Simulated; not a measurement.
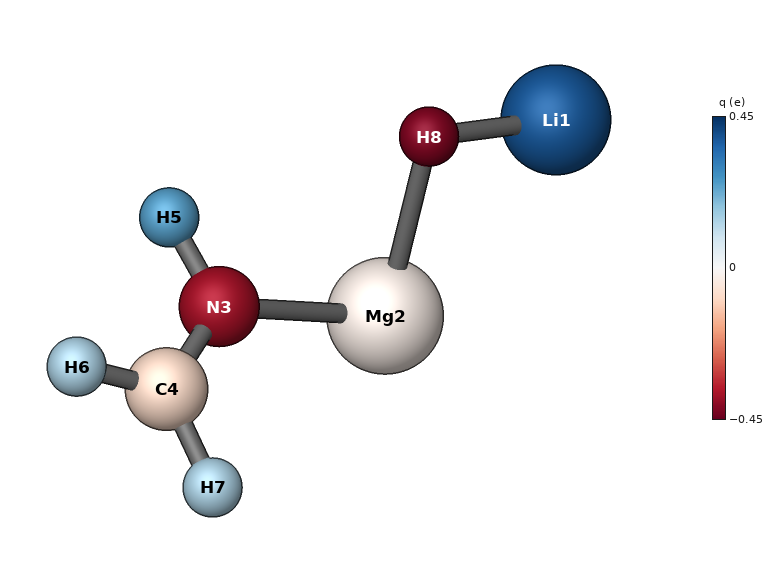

Atoms are coloured by their Mulliken charges. Computed geometry: PBE0-D4/def2-TZVP optimisation. No frequency run is at hand to confirm it as a minimum. Level of theory: RKS PBE0-D4/def2-TZVP.

List the Mulliken charges.

```tsv
atom	value (e)
Li1	0.38
Mg2	−0.03
N3	−0.37
C4	−0.08
H5	0.24
H6	0.14
H7	0.14
H8	−0.42
```

Mulliken values depend strongly on the basis set and can even reverse the polarity of a bond.

The PBE0-D4/def2-TZVP run behind this (8 atoms in its input) took 25 s on 2 threads of Arm Neoverse V2. The host was shared, so the time is rough. The program was a development build.
